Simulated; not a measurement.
## λ, α²F and ρ(T) of VCuNi in the AlB2 type

Aim: how strongly do electrons couple to phonons in VCuNi in the AlB2 type, and what resistivity does that give?

Program: an electronic-structure code. Level of theory: DFT LDA, scalar-relativistic, plane waves, PAW; PAW set soft_1. Results are calculated unless marked as measured.

The structure was built from a prototype and need not be the compound's stable phase.

## 1. Starting point

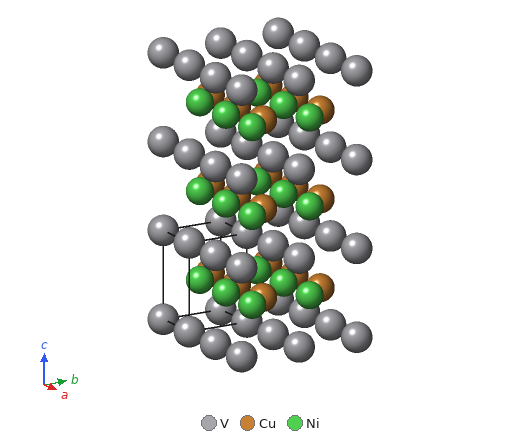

The cell as given, slightly off an axis (vanadium grey, copper orange, nickel green). 3×2×3 cells are drawn. Some periodic images of atoms are drawn too.

## 2. A first look on a coarse mesh

One cheap point first: pressure, gap and cost.

Input file input.yaml:

```yaml
crystal:
  lattice:
    - [3.42195, 0.0, 0.0]
    - [-1.71097, 2.96349, 0.0]
    - [0.0, 0.0, 3.59305]
  atoms:
    - { symbol: V, position: [0.0, 0.0, 0.0] }
    - { symbol: Cu, position: [0.33333333, 0.66666667, 0.5] }
    - { symbol: Ni, position: [0.66666667, 0.33333333, 0.5] }
kpoints:
  mp_grid: { grid: [6, 6, 6] }
hamiltonian:
  xc: lda
  pseudopotentials: { kind: paw, paw: { folder: soft_1 }, xc_functional: pbe }
scf:
  occupations: { method: gaussian, width: 0.1 }
output:
  forces: true
  stress: true
  eigenvalues: true
```

Run with:

```bash
$ dft run input.yaml --threads 4 --pin off --max-ram 12288MiB --backend cpu --events-out ev --progress --plain --runs-dir out
```

Numbers of over 12 decimals in the logs are rounded to 6 here.

Output:

```text
[the first part of the log is left out]
Entropy (-TS):   -0.039827 eV (-13.276 meV/atom)
Fermi energy:    16.880588 eV
--- Per-component energies (eV) ---
  E_band       = -835.734842
  E_kinetic    = 908.286454
  E_local      = -9411.219737  (includes V_loc(G=0)·N_el)
  E_nonlocal   = 868.675739
  E_hartree    = 4371.476155
  E_xc         = -297.742459
  E_vxc        = -383.271428  (∫ρ·V_xc dr)
  E_paw        = -4413.204770  (= ΣΔE_a)
  E_vpaw       = -1561.166517  (= ΣTr[D̂ρ^β])
  E_aug_tail   = 0.002530  (compensation charges beyond the density's cutoff)
  E_ewald      = -7213.749012
  E_core_change = 1.229932  (= ΣΔE_core)
  E_smearing   = -0.039827  (= −TS)
  E_closure    = -0.000000  (closes the sum)
  Σ components = -15186.284994   (vs F -15186.284994, Δ=0.00e0)
--- Forces (eV/Å), atoms counted from 1 ---
  atom   1  V      0.00000000     0.00000000    -0.00000000
  atom   2  Cu     0.00000000    -0.00000000     0.00000000
  atom   3  Ni     0.00000000     0.00000000    -0.00000000
  max |Σ_I F_I| component: 7.40e-17 eV/Å
--- Stress (GPa, compression-positive) ---
       43.796455      -0.000000       0.000000
       -0.000000      43.796455      -0.000000
        0.000000      -0.000000     -20.418620
  P = ⅓ Tr σ = 22.3914 GPa (223.914 kbar)
--- Band table (eV; the first three rows and the last of 28) ---
  k-point 0: bands = ["-95.9467", "-85.9179", "-53.8767", "-53.8767", "-53.5854", "-47.1544", "-46.8779", "-46.8779", "-46.5783", "-21.3772", "-21.2317", "-21.2317", "7.9365", "11.5429", "12.4678", "12.4678", "12.6842", "12.6842", "13.7416", "13.7416", "14.7926", "14.7926", "14.9289", "16.5260", "16.5260", "16.7036", "17.9106", "17.9106", "19.1910", "26.6544"]
  k-point 1: bands = ["-95.9467", "-85.9179", "-53.8766", "-53.8766", "-53.5856", "-47.1554", "-46.8779", "-46.8779", "-46.5771", "-21.3843", "-21.2313", "-21.2313", "8.2520", "11.6267", "12.4039", "12.4039", "12.6008", "12.6008", "13.6632", "13.6632", "14.8847", "14.8847", "14.9470", "16.4407", "16.7513", "16.7513", "17.8806", "17.8806", "18.1998", "27.0970"]
  k-point 2: bands = ["-95.9467", "-85.9179", "-53.8766", "-53.8766", "-53.5860", "-47.1574", "-46.8778", "-46.8778", "-46.5746", "-21.3986", "-21.2305", "-21.2305", "9.0603", "11.8356", "12.2983", "12.2983", "12.4155", "12.4155", "13.5780", "13.5780", "14.3882", "15.0136", "15.0136", "15.6550", "17.2075", "17.2075", "17.5419", "17.8112", "17.8112", "26.8805"]
  k-point 27: bands = ["-95.9459", "-85.9268", "-53.8838", "-53.8615", "-53.5851", "-47.1473", "-46.8923", "-46.8697", "-46.5802", "-21.3941", "-21.2705", "-21.2698", "10.8408", "11.6481", "12.0534", "12.3570", "12.5185", "13.5491", "13.6198", "14.2103", "15.1538", "15.2832", "15.6149", "16.0844", "16.2786", "16.3645", "16.9387", "17.6177", "20.8310", "21.0183"]
```

The job ended after 1.1 s (4 threads of Arm Neoverse V2, shared host; peak memory 0.36 GiB; 3.7 s of CPU time).

This run has no spin polarisation, although Ni and V can carry a moment.

This step gave:

```
pressure          : 22.39 GPa
volume per atom   : 12.15 Å³/atom
metallic on mesh  : yes
gap on the k-mesh : 0 eV
```

The start is at 22 GPa on this mesh and has no gap.

## 3. Rough relaxation

Large forces or a large pressure at the start call for a first relaxation with loose thresholds.

input.yaml: that of step 2 with these lines changed.

```diff
@@ -20 +20,6 @@
   eigenvalues: true
+relax:
+  adjacent_minimum: "off"
+  f_tol: 0.05
+  max_steps: 80
+  cell: { stress_tol: 0.5 }
```

Output:

```text
[...]
Crystal: 3 atoms, lattice volume = 36.437 Å³
Basis set: ecut = 420 eV, 721 PW (Γ)
Bands: 30, of which v1, the nominal top of the filled ones, is band 25 counted from 1 (24 counted from 0)
Symmetry: 12 space group operations
[...]
k-points: 28 of 216 (time reversal used)
[...]
SCF iter   1: F=—  HF=-15193.794752 eV  |F-HF|=—  |Δ(HF+E_count)|=         —  Δρ=7.53e-1  dr2=1.66e2  ethr=3.10e-3  ⟨swp⟩=3.4  Hψ=2709  notcnv=0
[...]
SCF iter  13: F=-15186.284994 eV  HF=-15186.284994 eV  |F-HF|=9.32e-9  |Δ(HF+E_count)|=   1.33e-8  Δρ=6.00e-6  dr2=9.11e-9  ethr=2.00e-10  ⟨swp⟩=4.3  Hψ=3025  notcnv=0
SCF 1 converged in 13 iterations: F = -15186.284994 eV  dr2 = 9.11e-9
[...]
relax step   1: F+E_penalty+E_count = -15186.28499392 eV  Δ(F+E_penalty+E_count) = +0.000e0 eV  max|allowed force component| = 1.295e-16 eV/Å  Δτ_max = 0.0000 Å  P = +22.391 GPa  Ω = 36.437 Å³  (13 SCF iters, dr2 threshold 1.00e-7 eV, accepted)
Crystal: 3 atoms, lattice volume = 37.753 Å³
Basis set: ecut = 420 eV, 737 PW (Γ)
[...]
iter 1 solved again at ethr=2.83e-4 eV; its pass at ethr=3.10e-3 eV (dr2=1.41e-1 eV) is discarded
[...]
SCF iter   9: F=-15187.184011 eV  HF=-15187.184011 eV  |F-HF|=1.26e-8  |Δ(HF+E_count)|=   1.50e-7  Δρ=1.40e-5  dr2=5.27e-8  ethr=4.66e-10  ⟨swp⟩=5.3  Hψ=3461  notcnv=0
SCF 2 converged in 9 iterations: F = -15187.184011 eV  dr2 = 5.27e-8
relax step   2: F+E_penalty+E_count = -15187.18401111 eV  Δ(F+E_penalty+E_count) = -8.990e-1 eV  max|allowed force component| = 5.397e-17 eV/Å  Δτ_max = 0.0000 Å  P = +5.573 GPa  Ω = 37.753 Å³  energy of the carried Pulay correction = -1.543e-3 eV  (9 SCF iters, dr2 threshold 3.00e-7 eV, accepted)
Crystal: 3 atoms, lattice volume = 37.497 Å³
Basis set: ecut = 420 eV, 719 PW (Γ)
[...]
SCF iter   8: F=-15187.736923 eV  HF=-15187.736923 eV  |F-HF|=2.59e-8  |Δ(HF+E_count)|=   1.89e-7  Δρ=1.24e-5  dr2=3.90e-8  ethr=6.00e-10  ⟨swp⟩=6.1  Hψ=3989  notcnv=0
SCF 3 converged in 8 iterations: F = -15187.736923 eV  dr2 = 3.90e-8
relax step   3: F+E_penalty+E_count = -15187.73692337 eV  Δ(F+E_penalty+E_count) = -5.529e-1 eV  max|allowed force component| = 2.082e-17 eV/Å  Δτ_max = 0.0000 Å  P = +0.314 GPa  Ω = 37.497 Å³  energy of the carried Pulay correction = -1.522e-3 eV  (8 SCF iters, dr2 threshold 3.00e-7 eV, accepted)
[... from here on, the SCF cycles and remarks between the steps are left out ...]
relax step   4: F+E_penalty+E_count = -15188.21958744 eV  Δ(F+E_penalty+E_count) = -4.827e-1 eV  max|allowed force component| = 8.365e-17 eV/Å  Δτ_max = 0.0000 Å  P = -1.440 GPa  Ω = 36.654 Å³  energy of the carried Pulay correction = -9.049e-4 eV  (9 SCF iters, dr2 threshold 3.00e-7 eV, accepted)
relax step   5: F+E_penalty+E_count = -15188.65600102 eV  Δ(F+E_penalty+E_count) = -4.364e-1 eV  max|allowed force component| = 6.014e-17 eV/Å  Δτ_max = 0.0000 Å  P = -1.099 GPa  Ω = 35.520 Å³  energy of the carried Pulay correction = +4.094e-5 eV  (7 SCF iters, dr2 threshold 3.00e-7 eV, accepted)
relax step   6: F+E_penalty+E_count = -15189.08640468 eV  Δ(F+E_penalty+E_count) = -4.304e-1 eV  max|allowed force component| = 5.089e-17 eV/Å  Δτ_max = 0.0000 Å  P = +0.118 GPa  Ω = 34.290 Å³  energy of the carried Pulay correction = +1.124e-3 eV  (7 SCF iters, dr2 threshold 3.00e-7 eV, accepted)
relax step   7: F+E_penalty+E_count = -15189.46161289 eV  Δ(F+E_penalty+E_count) = -3.752e-1 eV  max|allowed force component| = 4.250e-17 eV/Å  Δτ_max = 0.0000 Å  P = +2.457 GPa  Ω = 33.046 Å³  energy of the carried Pulay correction = +2.268e-3 eV  (7 SCF iters, dr2 threshold 3.00e-7 eV, accepted)
relax step   8: F+E_penalty+E_count = -15189.59202729 eV  Δ(F+E_penalty+E_count) = -1.304e-1 eV  max|allowed force component| = 3.161e-17 eV/Å  Δτ_max = 0.0000 Å  P = -9.101 GPa  Ω = 33.819 Å³  energy of the carried Pulay correction = +1.226e-3 eV  (8 SCF iters, dr2 threshold 3.00e-7 eV, accepted)
relax step   9: F+E_penalty+E_count = -15189.62353718 eV  Δ(F+E_penalty+E_count) = -3.151e-2 eV  max|allowed force component| = 2.005e-17 eV/Å  Δτ_max = 0.0000 Å  P = +2.374 GPa  Ω = 32.370 Å³  energy of the carried Pulay correction = +2.805e-3 eV  (7 SCF iters, dr2 threshold 3.00e-7 eV, accepted)
relax step  10: F+E_penalty+E_count = -15189.62642336 eV  Δ(F+E_penalty+E_count) = -2.886e-3 eV  max|allowed force component| = 2.988e-17 eV/Å  Δτ_max = 0.0000 Å  P = -0.049 GPa  Ω = 32.686 Å³  energy of the carried Pulay correction = +2.468e-3 eV  (6 SCF iters, dr2 threshold 3.00e-7 eV, accepted)
relax step  11: F+E_penalty+E_count = -15189.72013116 eV  Δ(F+E_penalty+E_count) = -9.371e-2 eV  max|allowed force component| = 2.949e-17 eV/Å  Δτ_max = 0.0000 Å  P = +4.139 GPa  Ω = 32.686 Å³  stress off target by 6.29e0 GPa  SCF on the basis re-selected at this cell (its energy is not comparable with the rows above)  (7 SCF iters)
relax step  12: F+E_penalty+E_count = -15189.73380783 eV  Δ(F+E_penalty+E_count) = -1.368e-2 eV  max|allowed force component| = 1.195e-17 eV/Å  Δτ_max = 0.0000 Å  P = +0.899 GPa  Ω = 33.109 Å³  energy of the carried Pulay correction = -3.359e-4 eV  (6 SCF iters, dr2 threshold 3.00e-7 eV, accepted)
relax step  13: F+E_penalty+E_count = -15189.73445634 eV  Δ(F+E_penalty+E_count) = -6.485e-4 eV  max|allowed force component| = 2.005e-17 eV/Å  Δτ_max = 0.0000 Å  P = +0.058 GPa  Ω = 33.226 Å³  energy of the carried Pulay correction = -4.287e-4 eV  (6 SCF iters, dr2 threshold 3.00e-7 eV, accepted)
[...]
SCF iter   6: F=-15189.735007 eV  HF=-15189.735007 eV  |F-HF|=7.28e-12  |Δ(HF+E_count)|=  1.09e-11  Δρ=8.35e-8  dr2=1.00e-12  ethr=1.00e-12  ⟨swp⟩=2.0  Hψ=2166  notcnv=0
SCF 14 converged in 6 iterations: F = -15189.735007 eV  dr2 = 1.00e-12
relax step  14: F+E_penalty+E_count = -15189.73500735 eV  Δ(F+E_penalty+E_count) = -5.510e-4 eV  max|allowed force component| = 2.159e-17 eV/Å  Δτ_max = 0.0000 Å  P = +0.085 GPa  Ω = 33.226 Å³  stress off target by 1.10e-1 GPa  SCF on the basis re-selected at this cell (its energy is not comparable with the rows above)  (6 SCF iters)
[...]
SCF converged after 6 iterations
Free energy (F): -15189.735007 eV
[...]
Internal energy: -15189.721148 eV  (E = F + TS)
E sigma→0 (E₀):  -15189.728078 eV
Entropy (-TS):   -0.013859 eV (-4.620 meV/atom)
Fermi energy:    18.351559 eV
[...]
--- Stress (GPa, compression-positive) ---
        0.110357       0.000000      -0.000000
        0.000000       0.110357       0.000000
       -0.000000       0.000000       0.034142
  P = ⅓ Tr σ = 0.0850 GPa (0.850 kbar)
--- Band table (eV; the first three rows and the last of 28) ---
  k-point 0: bands = [... 21 lower, 17.0254, 17.2342, 17.2342, 17.4914, 17.4914, 21.0293, 21.0293, 24.9734, ... 1 higher]
  k-point 1: bands = [... 21 lower, 16.8343, 16.8343, 17.9650, 18.3151, 18.3151, 20.2120, 20.2120, 25.5218, ... 1 higher]
  k-point 2: bands = [... 21 lower, 16.2776, 17.0700, 19.2727, 19.2727, 19.5849, 19.5849, 19.9639, 25.2275, ... 1 higher]
  k-point 27: bands = [... 21 lower, 17.4625, 17.7582, 18.2445, 18.3839, 18.7975, 20.9179, 21.4109, 22.6602, ... 1 higher]
--- Relaxed structure (12 steps of the walk, 12 accepted, 2 SCFs on fresh bases) ---
  F+E_penalty+E_count = -15189.73500735 eV   max|allowed force component| = 2.159e-17 eV/Å   (the final SCF, on the basis selected at the relaxed cell)
  cell:  # Å, volume = 33.2262 Å³
    - [4.010993, -3.383670001598292e-6, 0]
    - [-2.005493, 3.473623, 9.001025116357089e-18]
    - [0, 1.0913175620393226e-17, 2.384768]
  atoms:
    - { symbol: V, position: [0, 0, 0] }
    - { symbol: Cu, position: [0.333333, 0.666667, 0.500000] }
    - { symbol: Ni, position: [0.666667, 0.333333, 0.500000] }
```

Elapsed: 14 s, on 4 threads; peak memory 0.4 GiB; 51 s of CPU time.

The steps of the relaxation:

```csv
step,energy less that of the first step (eV),largest force component (eV/Å),pressure (GPa),volume (Å³)
1,0.0000,0.0000,22.39,36.44
2,-0.8990,0.0000,5.57,37.75
3,-1.4519,0.0000,0.31,37.50
4,-1.9346,0.0000,-1.44,36.65
5,-2.3710,0.0000,-1.10,35.52
6,-2.8014,0.0000,0.12,34.29
7,-3.1766,0.0000,2.46,33.05
8,-3.3070,0.0000,-9.10,33.82
9,-3.3385,0.0000,2.37,32.37
10,-3.3414,0.0000,-0.05,32.69
11*,-3.4351,0.0000,4.14,32.69
12,-3.4488,0.0000,0.90,33.11
13,-3.4495,0.0000,0.06,33.23
14*,-3.4500,0.0000,0.08,33.23
```

Relaxation steps marked * repeat the geometry before them on a plane-wave basis chosen anew for their cell, so energy and pressure can jump there.

Forces are held to the 12 operations that the run works with; a distortion that breaks them can't arise in this run.

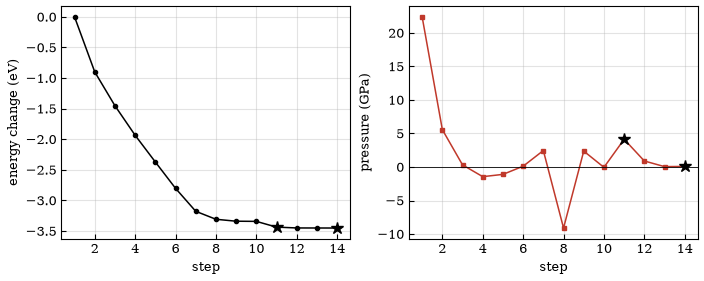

Energy and pressure along the relaxation. Stars mark steps on a basis chosen anew.

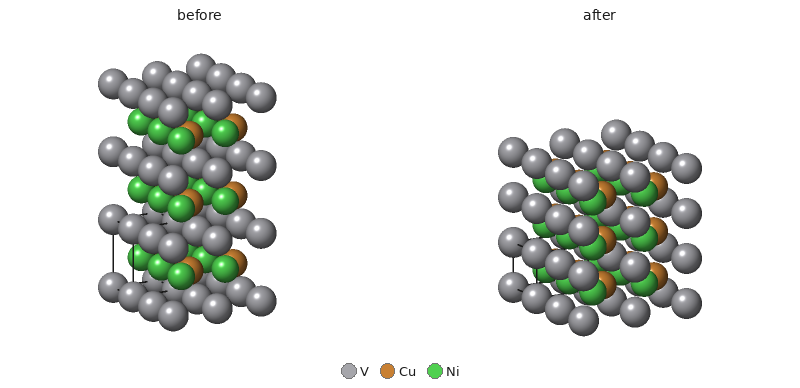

Before and after, at one scale.

```csv
cell as run,before,after,change
a (Å),3.422,4.011,+17.2 %
b (Å),3.422,4.011,+17.2 %
c (Å),3.593,2.385,-33.6 %
volume (Å³/atom),12.15,11.08,-8.8 %
```

Final coordinates:

```xyz
3
Lattice="4.0110 0.0000 0.0000 -2.0055 3.4736 0.0000 0.0000 0.0000 2.3848" Properties=species:S:1:pos:R:3 pbc="T T T"
V     0.0000    0.0000    0.0000
Cu    0.0000    2.3157    1.1924
Ni    2.0055    1.1579    1.1924
```

Numbers from this step:

```
pressure        : 0.08495 GPa
volume per atom : 11.08 Å³/atom
```

The largest force is now zero by symmetry and the largest stress component 0.11 GPa.

## 4. Relaxing cell and atoms

The structure is brought to rest under this functional.

input.yaml, the sections that differ from step 3:

```yaml
crystal:
  lattice:
    - [4.0109926957, -3.3837e-06, 0.0]
    - [-2.0054934175, 3.4736232607, 0.0]
    - [0.0, 0.0, 2.3847678544]
  atoms:
    - { symbol: V, position: [0.0, 0.0, 0.0] }
    - { symbol: Cu, position: [0.3333333333, 0.6666666667, 0.5] }
    - { symbol: Ni, position: [0.6666666667, 0.3333333333, 0.5] }
kpoints:
  mp_grid: { grid: [9, 9, 12] }
relax:
  adjacent_minimum: "off"
  f_tol: 0.005
  max_steps: 80
  cell: { stress_tol: 0.05 }
# hamiltonian, scf, output: as in step 3
```

Output:

```text
[the first part of the log is left out]
  E_paw        = -4404.955328  (= ΣΔE_a)
  E_vpaw       = -1545.926604  (= ΣTr[D̂ρ^β])
  E_aug_tail   = 0.002479  (compensation charges beyond the density's cutoff)
  E_ewald      = -7842.654650
  E_core_change = 1.229932  (= ΣΔE_core)
  E_smearing   = -0.011574  (= −TS)
  E_closure    = -0.000000  (closes the sum)
  Σ components = -15189.755693   (vs F -15189.755693, Δ=0.00e0)
[...]
--- Stress (GPa, compression-positive) ---
       -0.004422      -0.000000       0.000000
       -0.000000      -0.004422       0.000000
        0.000000       0.000000      -0.001174
  P = ⅓ Tr σ = -0.0033 GPa (-0.033 kbar)
--- Band table (eV; the first three rows and the last of 84) ---
[...]
--- Relaxed structure (3 steps of the walk, 3 accepted, 1 SCFs on fresh bases) ---
[...]
cell:  # Å, volume = 33.1960 Å³
    - [4.005335, -3.3789157675130517e-6, 0]
    - [-2.002665, 3.468724, 0]
    - [0, 0, 2.389340]
  atoms:
    - { symbol: V, position: [0, 0, 0.0] }
    - { symbol: Cu, position: [0.333333, 0.666667, 0.5] }
    - { symbol: Ni, position: [0.666667, 0.333333, 0.5] }
```

Elapsed: 9 s, on 4 threads; peak memory 0.46 GiB; 34 s of CPU time.

The steps of the relaxation:

```csv
step,energy less that of the first step (eV),largest force component (eV/Å),pressure (GPa),volume (Å³)
1,0.0000,0.0000,-0.23,33.23
2,-0.0002,0.0000,-0.07,33.20
3,-0.0003,0.0000,0.00,33.20
4,-0.0003,0.0000,0.00,33.20
```

The log counts 1 steps on a newly chosen plane-wave basis, not all of them marked here; energy and pressure can jump at such steps.

```csv
"conventional cell, symmetrised",before,after,change
a (Å),4.011,4.005,-0.1 %
b (Å),4.011,4.005,-0.1 %
c (Å),2.385,2.389,+0.2 %
volume (Å³/atom),11.08,11.07,-0.1 %
```

Final coordinates:

```
V Cu Ni
1.0
     4.00534    0.00000    0.00000
    -2.00266    3.46872    0.00000
     0.00000    0.00000    2.38934
V Cu Ni
1 1 1
Direct
  0.00000 0.00000 0.00000
  0.33333 0.66667 0.50000
  0.66667 0.33333 0.50000
```

Numbers from this step:

```yaml
pressure: -0.003340 GPa
volume_per_atom: 11.07 Å³/atom
```

The largest force is now zero by symmetry and the largest stress component 0.0044 GPa.

## 5. Tight relaxation

No force is left; the cell is relaxed once more with another smearing and tight thresholds.

input.yaml, the sections that differ from step 4:

```yaml
crystal:
  lattice:
    - [4.0053353073, -3.3789e-06, 0.0]
    - [-2.0026647274, 3.4687238163, 0.0]
    - [0.0, 0.0, 2.3893401224]
  atoms:
    - { symbol: V, position: [0.0, 0.0, 0.0] }
    - { symbol: Cu, position: [0.3333333333, 0.6666666667, 0.5] }
    - { symbol: Ni, position: [0.6666666667, 0.3333333333, 0.5] }
scf:
  occupations: { method: methfessel_paxton, width: 0.2 }
relax:
  adjacent_minimum: "off"
  f_tol: 0.001
  max_steps: 60
  cell: { stress_tol: 0.01 }
# kpoints, hamiltonian, output: as in step 4
```

Output:

```text
[the first part of the log is left out]
  E_paw        = -4404.961798  (= ΣΔE_a)
  E_vpaw       = -1545.940473  (= ΣTr[D̂ρ^β])
  E_aug_tail   = 0.002479  (compensation charges beyond the density's cutoff)
  E_ewald      = -7842.654650
  E_core_change = 1.229932  (= ΣΔE_core)
  E_smearing   = 0.000197  (= −TS)
  E_closure    = 0.000000  (closes the sum)
  Σ components = -15189.748622   (vs F -15189.748622, Δ=0.00e0)
[...]
--- Stress (GPa, compression-positive) ---
       -0.001034       0.000000       0.000000
        0.000000      -0.001034       0.000000
        0.000000       0.000000      -0.007756
  P = ⅓ Tr σ = -0.0033 GPa (-0.033 kbar)
--- Band table (eV; the first three rows and the last of 84) ---
[...]
--- Relaxed structure (1 steps of the walk, 1 accepted, 1 SCFs on fresh bases) ---
[...]
cell:  # Å, volume = 33.1960 Å³
    - [4.005335, -3.37892122532435e-6, 0.0]
    - [-2.002665, 3.468724, 0.0]
    - [0.0, 0.0, 2.3893401224]
  atoms:
    - { symbol: V, position: [0.0, 0.0, 0.0] }
    - { symbol: Cu, position: [0.333333, 0.666667, 0.5] }
    - { symbol: Ni, position: [0.666667, 0.333333, 0.5] }
```

Run time: 5.2 s. Hardware: 4 threads; peak memory 0.45 GiB.

Little changed from the start: no atom moved by 0.005 Å and no cell edge by 0.1 %.

This step gave:

```
pressure : -0.003275 GPa
```

The largest force is now zero by symmetry and the largest stress component 0.0078 GPa, small enough for phonons.

(Continued in part 2 of 5.)

[Logs are printed without paths, hosts, clocks, repeated set-up lines and the standing remarks that a program may print on its own settings, such as how far it seeks lower states.]

[Hosts, paths, dates, database ids (printed as entryN), source tags and the programs' standing remarks are cut or masked in the printed files.]
